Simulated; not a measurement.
**B2FH5Si (SMILES FBB[SiH3]): density, localisation and related maps**

Input

```
crystal:
  periodic: [false, false, false]
  atoms:
    - symbol: B
      position_ang: [2.355696, 0.069747, -0.252968]
    - symbol: B
      position_ang: [1.222315, 0.420039, 0.906214]
    - symbol: F
      position_ang: [3.673761, 0.215660, -0.091407]
    - symbol: Si
      position_ang: [0.608375, -0.919719, 2.290080]
    - symbol: H
      position_ang: [1.997174, -0.386488, -1.309177]
    - symbol: H
      position_ang: [0.665660, 1.476547, 0.939534]
    - symbol: H
      position_ang: [1.134310, -2.295930, 2.093428]
    - symbol: H
      position_ang: [1.107723, -0.415098, 3.602197]
    - symbol: H
      position_ang: [-0.877165, -0.987284, 2.353424]
basis:
  gaussian:
    orbitals: def2-TZVPD
output: {forces: true, orbitals: {seedname: orbitals}}
hamiltonian:
  xc: {name: PBE0}
```

Launched as:

```sh
dft run input.yaml --threads 2 --pin off --max-ram 4350MiB --events-out events.jsonl --progress --plain --runs-dir runs
```

Geometry: B3LYP-D3(BJ)/6-311G**.

The calculation used isolated molecule in a Gaussian basis; Kohn-Sham density functional theory, functional PBE0.

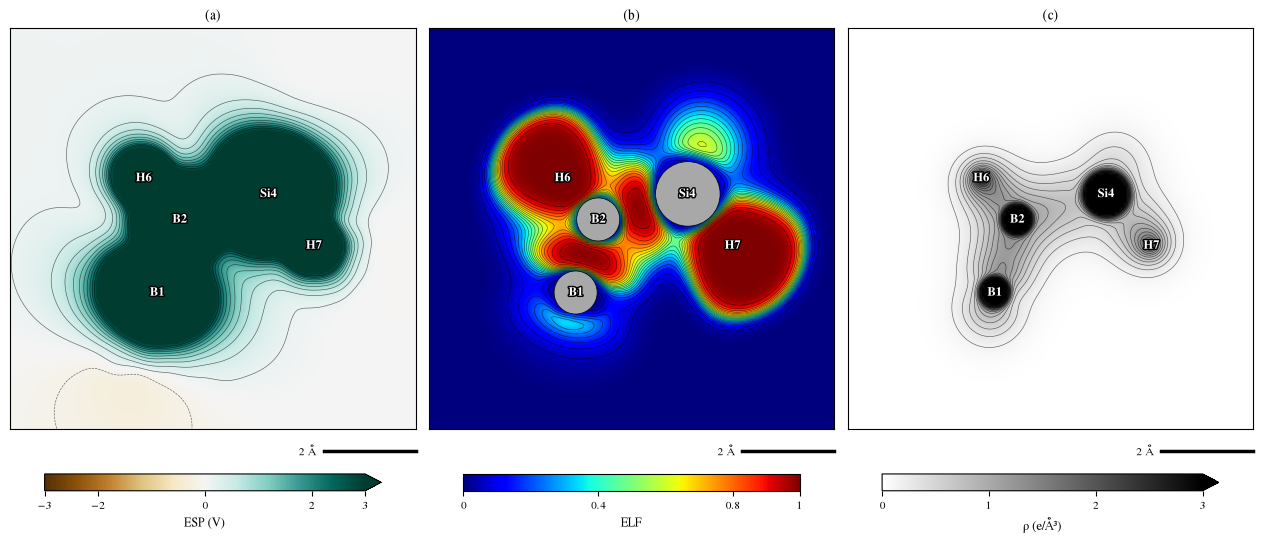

Figure 1. (a) electrostatic potential; (b) electron localisation function; (c) electron density on the plane of atoms B1, B2 and Si4. Grey discs cover the atomic cores in the ELF map.

Describe what can be read from this map.

Answer.
- Atoms in the plane: B, Si and H.
- B–B (1.66 Å): the density is about 1.2 e/Å³ at the midpoint; the ELF peaks at about 1 between the atoms, as expected for localised, covalent bonding.
- Si–B (2.02 Å): the density is about 0.77 e/Å³ at the midpoint; the ELF peaks at about 1 between the atoms; a covalent bond.
- B–H (1.19 Å): the density is about 1.3 e/Å³ at the midpoint; the ELF climbs to about 1 towards the hydrogen, as it does in any bond to H; an ordinary covalent bond to hydrogen.
- Si–H (1.49 Å): the density is about 0.8 e/Å³ at the midpoint; the ELF climbs to about 1 towards the hydrogen.
- In this plane, outside the dense part of the molecule, the potential is most negative (−0.3 V) near F3, which lies off the plane.

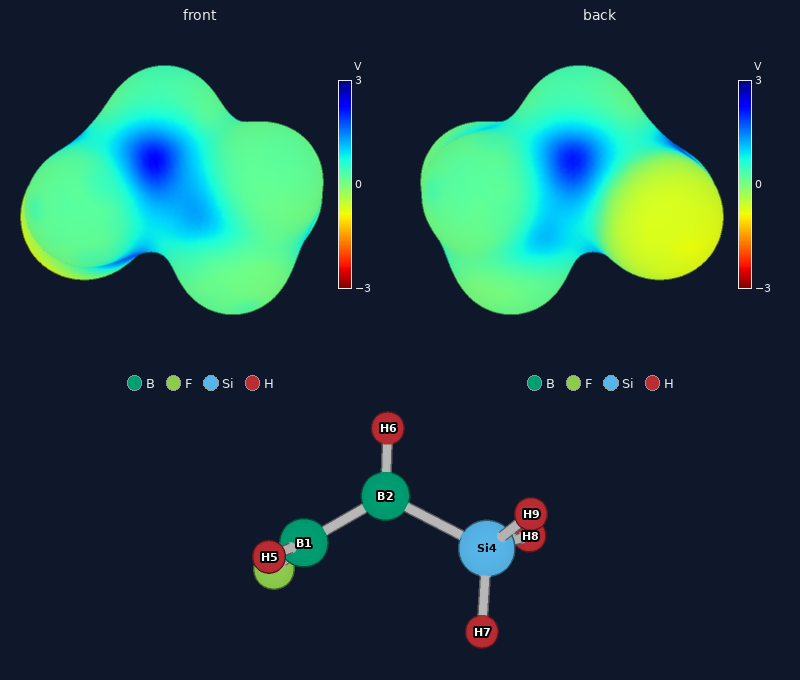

Figure 2. The electrostatic potential painted on the density surface at 0.002 e/bohr³, seen from the front and from behind; the colour scale runs from red (negative) to blue (positive). The bare structure is drawn below in the same view.

Where is the surface potential most negative and most positive?

Answer. The most negative region (about −0.8 V, or −18 kcal/mol for a unit charge) lies over F3, the most positive (about +2.1 V, or +48 kcal/mol for a unit charge) over B2.

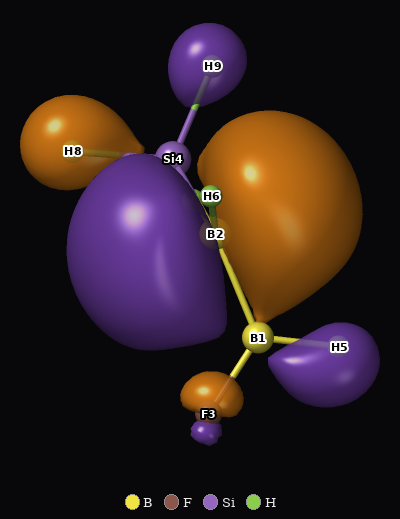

Figure 3. The LUMO at ±0.08 Å⁻³ᐟ² (orange and purple are the two phases), seen at an oblique angle.

Describe this orbital and give its energy.

Answer. By Hirshfeld shares it lies mainly on B2 (about 55 %), Si4 (about 15 %) and B1 (about 10 %). Its energy is −2.67 eV.

Time and hardware: the run behind this (9 atoms in its input) took 4.8 s on 2 threads of Arm Neoverse V1. The host was shared, so the time is rough. The program was a development build.
